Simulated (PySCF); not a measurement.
## Electronic structure of C$_{7}$H$_{13}$NSi in real space

```xyz
22

C    -0.0106   -2.5358   -1.9327
C    -0.1389   -1.6654   -1.1211
C    -0.2643   -0.5521   -0.1793
C    -1.5767   -0.7058    0.5936
N    -0.2450    0.6866   -0.9301
Si   -1.2761    2.0498   -0.8362
C     0.9043   -0.6459    0.8111
C     2.2255    0.0067    0.5441
C     1.3239    0.5476    1.6117
H     0.0902   -3.3151   -2.6283
H    -2.4192   -0.6717   -0.0916
H    -1.5891   -1.6588    1.1180
H    -1.6716    0.0980    1.3177
H     0.4546    0.6649   -1.6543
H    -1.2789    2.6293    0.5157
H    -0.6869    2.9853   -1.7922
H    -2.6691    1.7506   -1.1950
H     0.9323   -1.6084    1.3098
H     2.3399    0.5889   -0.3574
H     3.1225   -0.5184    0.8367
H     1.5962    0.4052    2.6468
H     0.8268    1.4841    1.4122
```

Geometry: GFN2-xTB.

These are results of PySCF 2.14.0, PBE0/pcSseg-1, SCF density, gas phase, non-relativistic, not measurements.

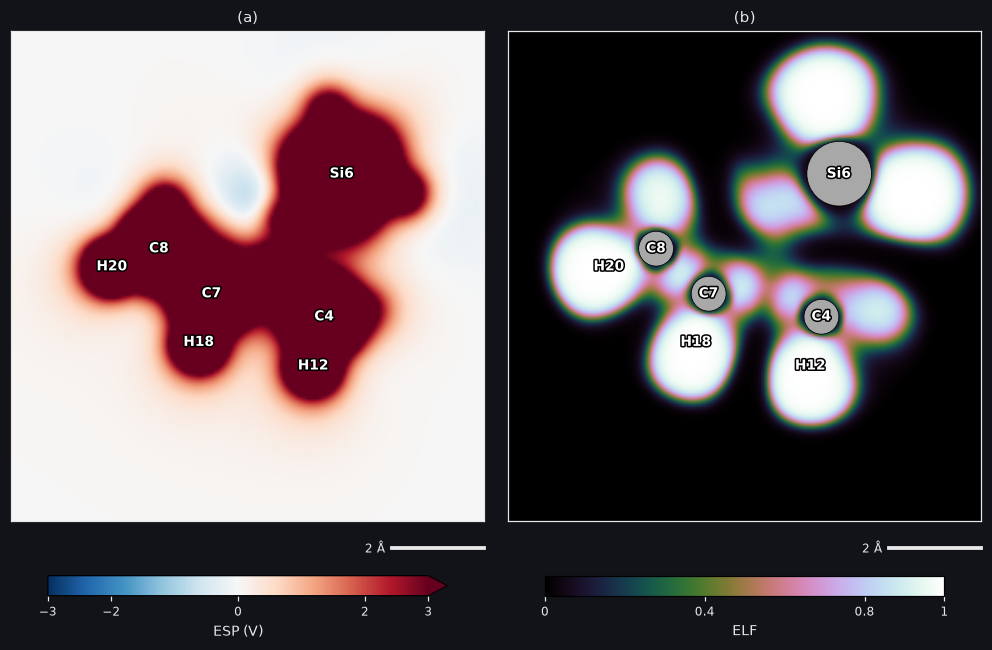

Figure 1. (a) molecular electrostatic potential; (b) electron localisation function on the plane of atoms C8, C7 and H18. Grey discs cover the atomic cores in the ELF map.

Q: What do the fields say about this system?

A:
- Atoms in the plane: C, Si and H.
- In this plane, outside the dense part of the molecule, the potential is most negative (−0.7 V) near N5, which lies off the plane.

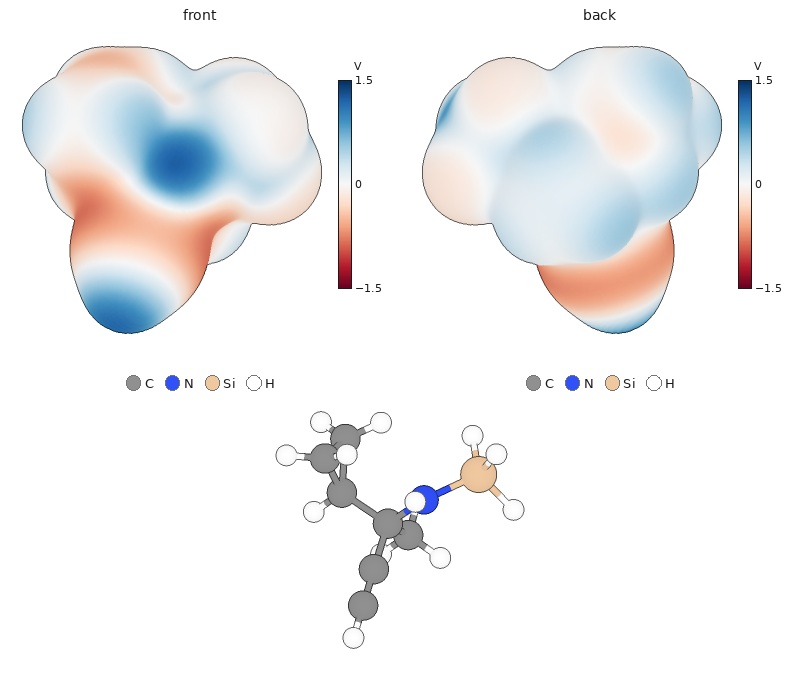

Figure 2. The molecular electrostatic potential painted on the density surface at 0.001 e/bohr³, seen from the front and from behind; the colour scale runs from red (negative) to blue (positive). The bare structure is drawn below in the same view.

Q: Describe the electrostatic potential map.

A: The most negative region (about −0.8 V) lies over C1 and C2, the most positive (about +1.2 V) over H10 and H14.

Q: How polar is the molecule by this calculation?

A: Its dipole moment is 0.57 D.

The PBE0/pcSseg-1 NMR shielding run behind this (22 atoms in its input) took 69 s of wall time on one thread of Arm Neoverse V1, with a peak memory of 1.1 GiB. The host was shared, so the time is rough.
